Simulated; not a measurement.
# triplet BH2ClO at 6 levels

We compute a comparison of 6 runs (U-wB97M-V/STO-3G, UB2PLYP/STO-3G, UB3LYP/STO-3G, UBHLYP/STO-3G, UCAM-B3LYP/STO-3G, UPBE/STO-3G) of triplet BH2ClO. 

Program for the calculation: unnamed code.

65 further runs of the same task are left out: 4 that didn't finish, 61 set aside as unsound or not needed.

## (1) The system as given

BH2ClO: 5 atoms, total charge 0, spin state triplet. As SMILES of the parent species, `OBCl`. The shape is that of a PBE0-D4/def2-TZVP optimisation. This is one conformer, not always the lowest. That shape belongs to the parent species and isn't relaxed for this state.

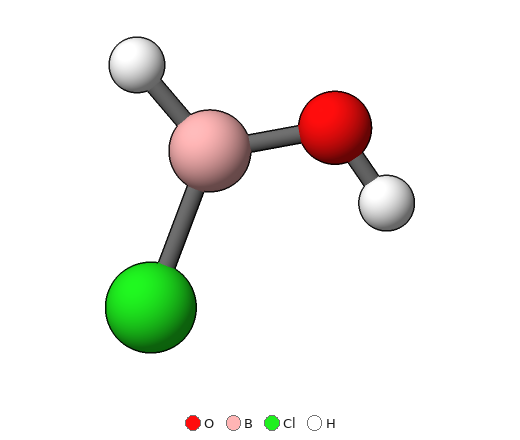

Viewed from a chosen angle; oxygen red, boron pink, chlorine green, hydrogen white.

## (2) A single-point energy at U-wB97M-V/STO-3G (run 1)

File run.yaml:

```yaml
crystal:
  periodic: [false, false, false]
  atoms:
    - {symbol: O, position_ang: [-0.863300, -0.618600, -0.002900]}
    - {symbol: B, position_ang: [0.379000, -0.137200, 0.137900]}
    - {symbol: Cl, position_ang: [0.788600, 1.496000, -0.395300]}
    - {symbol: H, position_ang: [-1.477700, 0.001200, -0.409700]}
    - {symbol: H, position_ang: [1.223300, -0.815100, 0.628600]}
basis:
  gaussian:
    orbitals: STO-3G
magnetization:
  spin_polarized: true
  initial_magnetization: 2
hamiltonian:
  xc: {name: wB97M-V}
accuracy: high
```

On the command line:

```sh
$ dft run run.yaml --threads 1 --pin off --max-ram 2610MiB --events-out events.jsonl --progress --plain --runs-dir runs
```

Output:

```text
Warning: RAYON_NUM_THREADS=1 ignored (pool sized by the plan → 1); use --threads N
Functional definition: wB97M-V
  name "wB97M-V"
  parameter omega = 0.3/bohr
  parameter cx = 0.15
  parameter cx01 = 1.007
  parameter cx10 = 0.259
  parameter css00 = 0.443
  parameter css04 = -1.437
  parameter css10 = -4.535
  parameter css20 = -3.390
  parameter css43 = 4.278
  parameter cos00 = 1.000
  parameter cos10 = 1.358
  parameter cos20 = 2.924
  parameter cos21 = -8.812
  parameter cos60 = -1.390
  parameter cos61 = 9.142
  parameter b = 6.0
  parameter c = 0.01
  gx(w, u) = 1 - cx + cx01*u + cx10*w
  gss(w, u) = css00 + css04*u^4 + css10*w + css20*w^2 + css43*w^4*u^3
  gos(w, u) = cos00 + cos10*w + (cos20 + cos21*u)*w^2 + (cos60 + cos61*u)*w^6
  exchange = spin_sum(e_x_unif_sr(omega)*gx(b97_w, b97_u_x)) + cx*exact_x_sr(omega) + exact_x_lr(omega)
  correlation = spin_sum(e_c_pw_mod_same_spin*gss(b97_w, b97_u_same))
      + integral(e_c_pw_mod_opposite_spin*gos(b97_w_opposite, b97_u_opposite)) + vv10(b, c)
374 factors; integrals over basis functions are off by at most 3.1e-8 eV
149 factors; integrals over basis functions are off by at most 1.1e-9 eV
mean field evaluation 1: about -15099.2355 eV, gradient 1.3e1 eV
mean field evaluation 2: about -15100.0902 eV, gradient 1.0e1 eV
mean field evaluation 4: about -15100.7117 eV, gradient 5.7e-1 eV
mean field evaluation 8: about -15100.7076 eV, gradient 1.1e-2 eV
mean field evaluation 16: about -15100.7076 eV, gradient 6.1e-4 eV
mean field evaluation 32: about -15100.6945 eV, gradient 9.0e-1 eV
mean field -15100.73208374 eV, -554.9416684336 hartree, gradient 2.4e-8 eV, S^2 2.001778; 4 other end points of the search recorded, 0 dependent functions left out
reference -15100.73208587 eV, -554.9416685118 hartree; 17, 15 occupied and 4, 6 virtual orbitals, 374 factors
Total energy: -15100.73208587 eV, -554.9416685118 hartree
```

Run time: 52 s. Hardware: 1 thread of Arm Neoverse V1, shared host; peak memory 0.5 GiB.

## (3) The energy at UB2PLYP/STO-3G (run 2)

run.yaml: that of step 2 with these lines changed.

```diff
@@ -9,9 +9,6 @@
 basis:
-  gaussian:
-    orbitals: STO-3G
-magnetization:
-  spin_polarized: true
-  initial_magnetization: 2
-hamiltonian:
-  xc: {name: wB97M-V}
+  gaussian: {orbitals: STO-3G}
+magnetization: {spin_polarized: true, initial_magnetization: 2}
+correlation: {frozen_orbitals: {B: 1, Cl: 5, H: 0, O: 1}}
 accuracy: high
+hamiltonian: {xc: {name: B2PLYP}}
```

On the command line:

```sh
$ dft run run.yaml --threads 1 --pin off --max-ram 2610MiB --events-out events.jsonl --progress --plain --runs-dir runs
```

Output, shortened:

```text
Warning: RAYON_NUM_THREADS=1 ignored (pool sized by the plan → 1); use --threads N
Functional definition: B2PLYP
  name "B2PLYP"
[...]
374 factors; integrals over basis functions are off by at most 3.1e-8 eV
[...]
mean field -15090.65422232 eV, -554.5713138575 hartree, gradient 5.4e-8 eV, S^2 2.006432; 4 other end points of the search recorded, 0 dependent functions left out
7 core orbitals not correlated: weight in the atoms' cores, before any rotation towards them, 1.000 or more for the frozen orbitals, at most 0.000 for the correlated occupied ones
reference -15090.65423898 eV, -554.5713144698 hartree; 10, 8 occupied and 4, 6 virtual orbitals, 374 factors
second order -2.38679264 eV of doubles, -0.00000000 eV of singles
Total energy: -15091.29867300 eV, -554.5949969830 hartree
```

Run time: 3.3 s. Hardware: 1 thread of Arm Neoverse V1, shared host; peak memory 0.13 GiB.

## (4) A single-point energy at UB3LYP/STO-3G (run 3)

File in.yaml:

```yaml
basis:
  gaussian: {orbitals: STO-3G}
crystal:
  periodic: [false, false, false]
  atoms:
    - {symbol: O, position_ang: [-0.863300, -0.618600, -0.002900]}
    - {symbol: B, position_ang: [0.379000, -0.137200, 0.137900]}
    - {symbol: Cl, position_ang: [0.788600, 1.496000, -0.395300]}
    - {symbol: H, position_ang: [-1.477700, 0.001200, -0.409700]}
    - {symbol: H, position_ang: [1.223300, -0.815100, 0.628600]}
hamiltonian: {xc: {name: B3LYP}}
magnetization: {spin_polarized: true, initial_magnetization: 2}
accuracy: high
```

On the command line:

```sh
$ dft run in.yaml --threads 1 --pin off --max-ram 2610MiB --events-out events.jsonl --progress --plain --runs-dir runs
```

Output:

```text
Warning: RAYON_NUM_THREADS=1 ignored (pool sized by the plan → 1); use --threads N
Functional definition: B3LYP
  name "B3LYP"
  parameter a0 = 0.2
  parameter ax = 0.72
  parameter ac = 0.81
  exchange = (1 - a0 - ax)*slater_x + ax*b88_x + a0*exact_x
  correlation = (1 - ac)*vwn_rpa_c + ac*lyp_c
374 factors; integrals over basis functions are off by at most 3.1e-8 eV
mean field evaluation 1: about -15098.8159 eV, gradient 1.1e1 eV
mean field evaluation 2: about -15094.3569 eV, gradient 2.4e1 eV
mean field evaluation 4: about -15099.8882 eV, gradient 3.7e-1 eV
mean field evaluation 8: about -15099.8857 eV, gradient 1.3e-1 eV
mean field evaluation 16: about -15099.9073 eV, gradient 1.9e-1 eV
mean field evaluation 32: about -15099.9080 eV, gradient 7.0e-4 eV
mean field -15099.90800116 eV, -554.9113839575 hartree, gradient 1.9e-8 eV, S^2 2.002277; 5 other end points of the search recorded, 0 dependent functions left out
reference -15099.90802709 eV, -554.9113849105 hartree; 17, 15 occupied and 4, 6 virtual orbitals, 374 factors
Total energy: -15099.90802709 eV, -554.9113849105 hartree
```

Wall time 4.8 s (1 thread of Arm Neoverse V1, shared host); peak memory 0.13 GiB.

Runs 4 to 5 aren't shown in full; the table further down has their settings and results.

## (5) The energy at UPBE/STO-3G (run 6)

File molecule.yaml:

```yaml
crystal:
  periodic: [false, false, false]
  atoms:
    - {symbol: O, position_ang: [-0.863300, -0.618600, -0.002900]}
    - {symbol: B, position_ang: [0.379000, -0.137200, 0.137900]}
    - {symbol: Cl, position_ang: [0.788600, 1.496000, -0.395300]}
    - {symbol: H, position_ang: [-1.477700, 0.001200, -0.409700]}
    - {symbol: H, position_ang: [1.223300, -0.815100, 0.628600]}
basis:
  gaussian:
    orbitals: STO-3G
magnetization:
  spin_polarized: true
  initial_magnetization: 2
hamiltonian:
  xc: pbe
accuracy: high
```

On the command line:

```sh
$ dft run molecule.yaml --threads 1 --pin off --max-ram 2610MiB --events-out events.jsonl --progress --plain --runs-dir runs
```

Output:

```text
Warning: RAYON_NUM_THREADS=1 ignored (pool sized by the plan → 1); use --threads N
Functional definition: PBE
  name "PBE"
  parameter kappa = 0.804
  parameter beta = 0.06672455060314922
  exchange = pbe_x(kappa = kappa, mu = beta*pi^2/3)
  correlation = pbe_c(beta = beta)
374 factors; integrals over basis functions are off by at most 3.1e-8 eV
mean field evaluation 1: about -15090.1132 eV, gradient 1.1e1 eV
mean field evaluation 2: about -15085.6454 eV, gradient 2.6e1 eV
mean field evaluation 4: about -15091.1288 eV, gradient 4.9e0 eV
mean field evaluation 8: about -15091.1287 eV, gradient 4.9e0 eV
mean field evaluation 16: about -15091.3737 eV, gradient 1.5e-2 eV
mean field evaluation 32: about -15090.9564 eV, gradient 4.1e0 eV
mean field evaluation 64: about -15091.2685 eV, gradient 3.2e0 eV
mean field -15091.37372067 eV, -554.5977549340 hartree, gradient 4.0e-8 eV, S^2 2.001895; 12 other end points of the search recorded, 0 dependent functions left out
reference -15091.37372242 eV, -554.5977549984 hartree; 17, 15 occupied and 4, 6 virtual orbitals, 374 factors
Total energy: -15091.37372242 eV, -554.5977549984 hartree
```

It took 5.1 s on 1 thread of Arm Neoverse V1, shared host; peak memory 0.13 GiB.

## (6) Overview of the runs

```csv
run,level,frozen core orbitals,energy (Eh),⟨S²⟩,wall time
1,U-wB97M-V/STO-3G,–,-554.941669,2.002,52 s
2,UB2PLYP/STO-3G,7,-554.594997,2.006,3.3 s
3,UB3LYP/STO-3G,–,-554.911385,2.002,4.8 s
4,UBHLYP/STO-3G,–,-554.888578,2.005,2.6 s
5,UCAM-B3LYP/STO-3G,–,-554.844611,2.003,6 s
6,UPBE/STO-3G,–,-554.597755,2.002,5.1 s
```

## (7) Results

| quantity | value |
| --- | --- |
| run 6: total energy | -554.59775 Eh |
| run 6: ⟨S²⟩ | 2.002 |

In words: Totals of different functionals can't be ranked against each other. In runs 1, 2, 3, 4, 5, 6 the basis is minimal, so the values are rough. All runs together took 74 s, the longest 52 s.
